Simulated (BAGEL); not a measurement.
# C3H4F2 (SMILES C/C(F)=C/F) at B3LYP/def2-SVP (density fitting with qzvpp-jkfit)

What is the energy change on altering one bond length of C3H4F2 at B3LYP/def2-SVP (density fitting with qzvpp-jkfit)? 

Program for the calculation: BAGEL 1.2.2.

3 further runs of the same task are left out: 1 that didn't finish, 2 set aside as unsound or not needed.

## Step 1: The structure to begin with

C3H4F2 has 9 atoms, charge 0, and is taken as a singlet. As SMILES, `C/C(F)=C/F`. The coordinates come from a PBE0-D4/def2-TZVP relaxation.

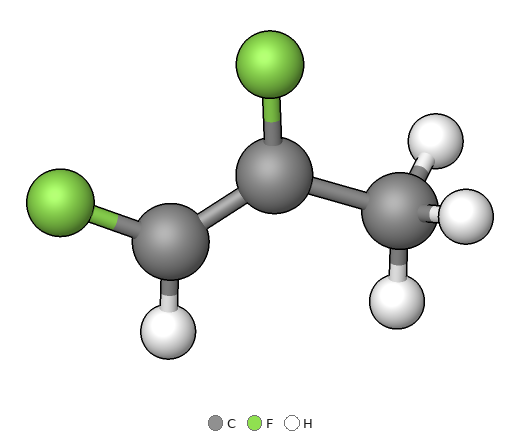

Viewed from a chosen angle; carbon grey, fluorine green, hydrogen white.

## Step 2: A single-point energy at B3LYP/def2-SVP (density fitting with qzvpp-jkfit)

dft.json

```json
{ "bagel": [

{
  "title": "molecule",
  "basis": "svp",
  "df_basis": "qzvpp-jkfit",
  "angstrom": "true",
  "geometry": [
    { "atom": "C", "xyz": [       0.766000,      -0.538500,       0.678800 ] },
    { "atom": "C", "xyz": [       0.118800,       0.302000,      -0.350000 ] },
    { "atom": "F", "xyz": [       0.973700,       0.962100,      -1.142100 ] },
    { "atom": "C", "xyz": [      -1.184900,       0.440400,      -0.533100 ] },
    { "atom": "F", "xyz": [      -1.690600,       1.221500,      -1.488200 ] },
    { "atom": "H", "xyz": [       1.405700,      -1.291600,       0.210700 ] },
    { "atom": "H", "xyz": [       1.392600,       0.072900,       1.333800 ] },
    { "atom": "H", "xyz": [       0.016700,      -1.045800,       1.286400 ] },
    { "atom": "H", "xyz": [      -1.924000,      -0.065400,       0.072700 ] }
  ]
},

{ "title": "ks", "xc_func": "b3lyp", "charge": 0 },

{ "title": "print", "file": "orbitals.molden", "orbitals": "true" }

]}
```

Launch:

```sh
$ BAGEL_NUM_THREADS=1 BAGEL dft.json > dft.out
```

Standard output:

```text
* using 1 threads per process

  ===============================================================
  ===============================================================

  *** Geometry ***

  { "atom" : "C", "xyz" : [      1.447530,     -1.017618,      1.282746 ] },
  { "atom" : "C", "xyz" : [      0.224499,      0.570697,     -0.661404 ] },
  { "atom" : "F", "xyz" : [      1.840026,      1.818106,     -2.158256 ] },
  { "atom" : "C", "xyz" : [     -2.239136,      0.832235,     -1.007413 ] },
  { "atom" : "F", "xyz" : [     -3.194771,      2.308300,     -2.812290 ] },
  { "atom" : "H", "xyz" : [      2.656388,     -2.440770,      0.398165 ] },
  { "atom" : "H", "xyz" : [      2.631633,      0.137761,      2.520517 ] },
  { "atom" : "H", "xyz" : [      0.031558,     -1.976276,      2.430944 ] },
  { "atom" : "H", "xyz" : [     -3.635833,     -0.123588,      0.137383 ] },

  Number of auxiliary basis functions:      451

  Since a DF basis is specified, we compute 2- and 3-index integrals:
    o Being stored without compression. Storage requirement is 0.029 GB

  Number of basis functions:       90
  Number of electrons      :       40

    * METHOD: MOLECULE                             0.21

  *** Kohn-Sham DFT ***

    * Removing 16402 points whose weight is below 1.00e-10
    * Grid points: 117752

  === Nuclear Repulsion ===
   173.5634553076

       - DIIS with orbital gradients will be used.

  === KS iteration (b3lyp / svp) ===
      0       -275.66006805          0.13426861           0.45
      1       -183.93928310          0.22980125           0.44
      2       -217.40075853          0.20111728           0.45
      3       -285.20521548          0.17365096           0.46
      4       -306.11502696          0.10737666           0.49
      5       -314.53238895          0.05001919           0.42
      6       -315.44585942          0.03733016           0.43
      7       -316.09650666          0.00856382           0.45
      8       -316.11934558          0.00535046           0.42
      9       -316.13324651          0.00122985           0.43
     10       -316.13393600          0.00033457           0.45
     11       -316.13400073          0.00007481           0.44
     12       -316.13400391          0.00002059           0.45
     13       -316.13400415          0.00000490           0.43
     14       -316.13400416          0.00000235           0.42
     15       -316.13400416          0.00000100           0.43
     16       -316.13400417          0.00000024           0.42
     17       -316.13400417          0.00000004           0.44
     18       -316.13400417          0.00000002           0.43
     19       -316.13400417          0.00000001           0.43
     20       -316.13400417          0.00000000           0.42
    * SCF iteration converged.

    * Permanent dipole moment:
           (   -0.018786,     0.650327,    -0.790380) a.u.

    * METHOD: KS                                   9.92

    * METHOD: PRINT                                0.01

  ===============================================================
```

Run time: 11 s. Hardware: 1 thread of Intel Xeon 6975P-C (Granite Rapids), shared host; peak memory 0.48 GiB.

## Step 3: The distorted shape at the same level

input.json

```json
{ "bagel": [

{
  "title": "molecule",
  "basis": "svp",
  "df_basis": "qzvpp-jkfit",
  "angstrom": true,
  "geometry": [
    { "atom": "C", "xyz": [    1.283740,   -1.210874,    1.501808 ] },
    { "atom": "C", "xyz": [    0.118800,    0.302000,   -0.350000 ] },
    { "atom": "F", "xyz": [    0.973700,    0.962100,   -1.142100 ] },
    { "atom": "C", "xyz": [   -1.184900,    0.440400,   -0.533100 ] },
    { "atom": "F", "xyz": [   -1.690600,    1.221500,   -1.488200 ] },
    { "atom": "H", "xyz": [    1.923440,   -1.963974,    1.033708 ] },
    { "atom": "H", "xyz": [    1.910340,   -0.599474,    2.156808 ] },
    { "atom": "H", "xyz": [    0.534440,   -1.718174,    2.109408 ] },
    { "atom": "H", "xyz": [   -1.924000,   -0.065400,    0.072700 ] }
  ]
},
{
  "title": "ks",
  "xc_func": "b3lyp",
  "charge": 0
},
{
  "title": "print",
  "file": "orbitals.molden",
  "orbitals": true
}

]}
```

Launch:

```sh
$ BAGEL_NUM_THREADS=1 BAGEL input.json > input.out
```

Standard output:

```text
* using 1 threads per process

  ===============================================================
  ===============================================================

  *** Geometry ***

  { "atom" : "C", "xyz" : [      2.425917,     -2.288220,      2.838006 ] },
  { "atom" : "C", "xyz" : [      0.224499,      0.570697,     -0.661404 ] },
  { "atom" : "F", "xyz" : [      1.840026,      1.818106,     -2.158256 ] },
  { "atom" : "C", "xyz" : [     -2.239136,      0.832235,     -1.007413 ] },
  { "atom" : "F", "xyz" : [     -3.194771,      2.308300,     -2.812290 ] },
  { "atom" : "H", "xyz" : [      3.634775,     -3.711373,      1.953425 ] },
  { "atom" : "H", "xyz" : [      3.610019,     -1.132842,      4.075776 ] },
  { "atom" : "H", "xyz" : [      1.009945,     -3.246878,      3.986203 ] },
  { "atom" : "H", "xyz" : [     -3.635833,     -0.123588,      0.137383 ] },

  Number of auxiliary basis functions:      451

  Since a DF basis is specified, we compute 2- and 3-index integrals:
    o Being stored without compression. Storage requirement is 0.029 GB

  Number of basis functions:       90
  Number of electrons      :       40

    * METHOD: MOLECULE                             0.21

  *** Kohn-Sham DFT ***

    * Removing 14307 points whose weight is below 1.00e-10
    * Grid points: 119847

  === Nuclear Repulsion ===
   155.0705626351

       - DIIS with orbital gradients will be used.

  === KS iteration (b3lyp / svp) ===
      0       -270.68145965          0.13103089           0.45
      1       -149.56889347          0.12492921           0.43
      2       -231.27465838          0.15894987           0.44
      3       -288.67399553          0.10870567           0.46
      4       -293.13534424          0.09729733           0.45
      5       -294.85416357          0.08739668           0.46
      6       -310.34871540          0.06989430           0.45
      7       -194.34036478          0.14722389           0.46
      8       -315.07239107          0.03786534           0.45
      9       -314.76122288          0.04382331           0.45
     10       -315.92662187          0.00834409           0.44
     11       -315.96182711          0.00382512           0.41
     12       -315.96797989          0.00222430           0.43
     13       -315.97072914          0.00064160           0.44
     14       -315.97095131          0.00032242           0.43
     15       -315.97102706          0.00003914           0.43
     16       -315.97102762          0.00001977           0.40
     17       -315.97102777          0.00001191           0.42
     18       -315.97102784          0.00000142           0.44
     19       -315.97102784          0.00000096           0.42
     20       -315.97102784          0.00000096           0.44
     21       -315.97102784          0.00000005           0.42
     22       -315.97102784          0.00000002           0.45
     23       -315.97102784          0.00000002           0.45
     24       -315.97102784          0.00000000           0.45
    * SCF iteration converged.

    * Permanent dipole moment:
           (   -0.149454,     0.756198,    -0.920547) a.u.

    * METHOD: KS                                  11.72

    * METHOD: PRINT                                0.01

  ===============================================================
```

It took 12 s on 1 thread of Intel Xeon 6975P-C (Granite Rapids), shared host; peak memory 0.49 GiB.

## Step 4: Results

At B3LYP/def2-SVP (density fitting with qzvpp-jkfit):

| quantity | value |
| --- | --- |
| first shape: total energy | -316.13400 Eh |
| first shape: dipole moment | 2.60 D |
| first shape: HOMO energy | -6.75 eV |
| first shape: LUMO energy | 0.62 eV |
| first shape: HOMO–LUMO gap | 7.37 eV |
| distorted shape: total energy | -315.97103 Eh |
| distorted shape: dipole moment | 3.05 D |
| distorted shape: HOMO energy | -6.93 eV |
| distorted shape: LUMO energy | -3.30 eV |
| distorted shape: HOMO–LUMO gap | 3.62 eV |
| energy change with the C1–C2 bond stretched from 1.478 to 2.660 Å | 4.435 eV |

**Reading.** One bond (distorted shape) is far stretched, which a spin-restricted single reference describes badly; a broken-symmetry solution may lie lower. With the C1–C2 bond stretched from 1.478 to 2.660 Å the energy rises by 4.43 eV (102 kcal/mol). The first shape isn't relaxed at this level, so the change isn't measured from a minimum. A restricted reference can't describe the breaking bond well at this length.
